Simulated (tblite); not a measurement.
```xyz
9
charge -1, multiplicity 1
N     0.1451    2.4938   -1.0550
C     0.0823    1.4363   -0.6083
B     0.0003    0.0020   -0.0033
C    -0.7231   -0.9458   -1.0076
N    -1.2558   -1.6470   -1.7468
C     1.4408   -0.5298    0.2671
N     2.5033   -0.9207    0.4679
C    -0.7960    0.0442    1.3364
N    -1.3834    0.0730    2.3243
```

Describe the molecule in this file.

Formula C4BN4(-). Its SMILES string is `N#C[B-](C#N)(C#N)C#N`. It has no ring. Among its groups: nitrile. This geometry has Td symmetry. Coordination: 4 C linear; 1 B tetrahedral.

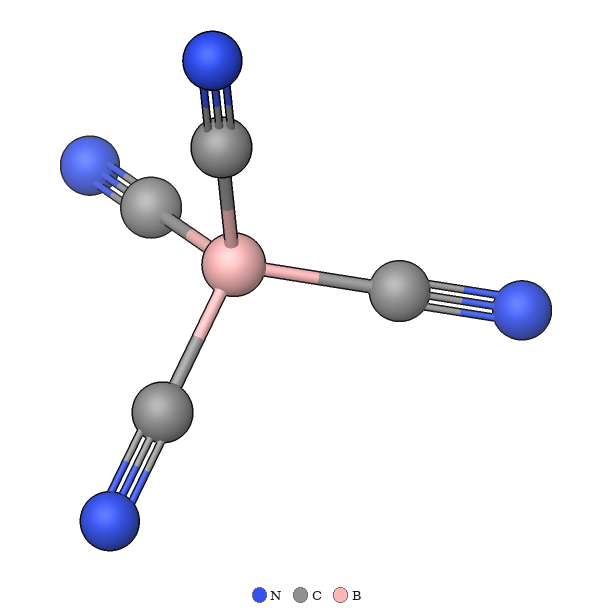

Source: calculation with tblite.
